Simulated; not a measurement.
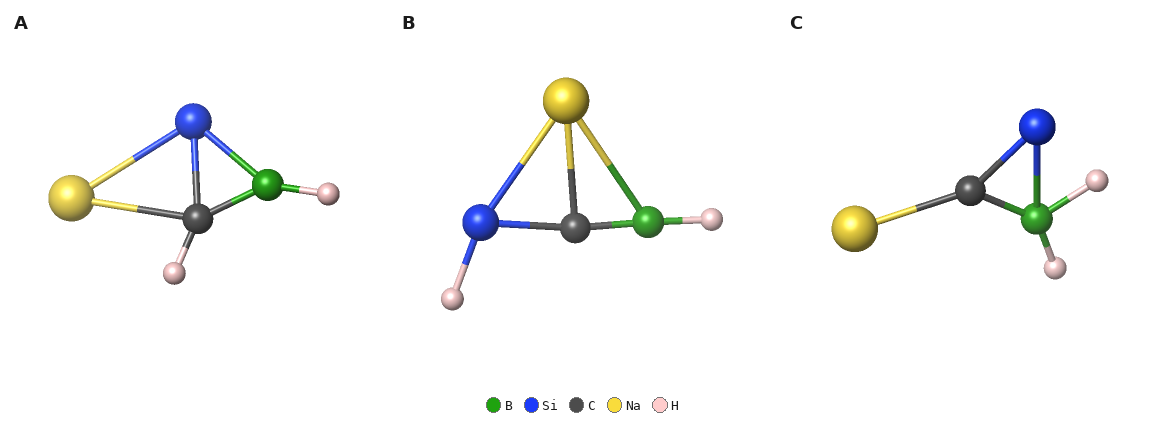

3 stationary structures of one formula. Geometries: PBE0-D4/def2-TZVP. Electronic energies: ωB97M-V/def2-TZVPP, without zero-point energy. No frequency run is at hand to confirm each as a minimum.

### Rank them by energy, lowest first.

A is lowest (Cs); C lies 7.1 kcal/mol above it (Cs), B lies 13.8 kcal/mol above it (Cs).

Run times: 3 timed runs behind this (wB97M-V/def2-TZVPP; inputs of 6 atoms) needed 11 to 15 s of wall time each, on 2 threads of Intel Xeon Platinum 8259CL. The hosts were shared, and the program was a development build.
